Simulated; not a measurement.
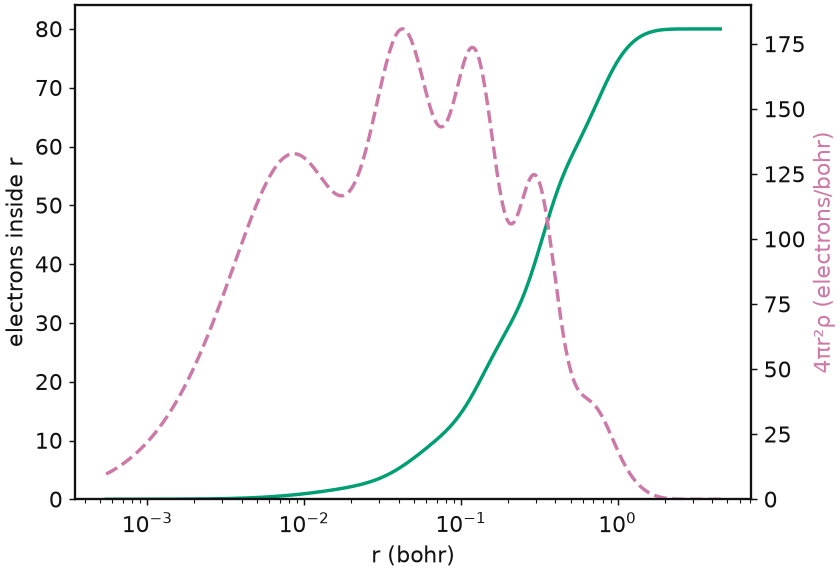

The uranium ion U¹²⁺; electrons: [Xe] 4f14 5d10 6s2. The calculation used the in-house radial solver at this level: scalar-relativistic Kohn-Sham, LDA (Slater exchange, VWN5 correlation), spin-unpolarised, spherical densities, finite nucleus.

```
Z 92
configuration [Hg] 6p0 7s0 5f0 6d0
relativity scalar-relativistic
functional lda,vwn5
spin unpolarised
nucleus finite rms 5.8571 fm
c 137.035999084
```

The plot shows the number of electrons inside radius r (solid) and the radial density 4πr²ρ (dashed).

What does the plot show?

The count levels off at 80 electrons. Half of them lie within 0.294 bohr, 90 % within 0.884 bohr and 99 % within 1.52 bohr. The radial density has minima at 0.0173, 0.0749 and 0.209 bohr, where the count stands at 1.8, 10.9 and 30.1; these part the shells that the density resolves.

Cost: the run behind this took 5 s on one thread (processor not recorded).
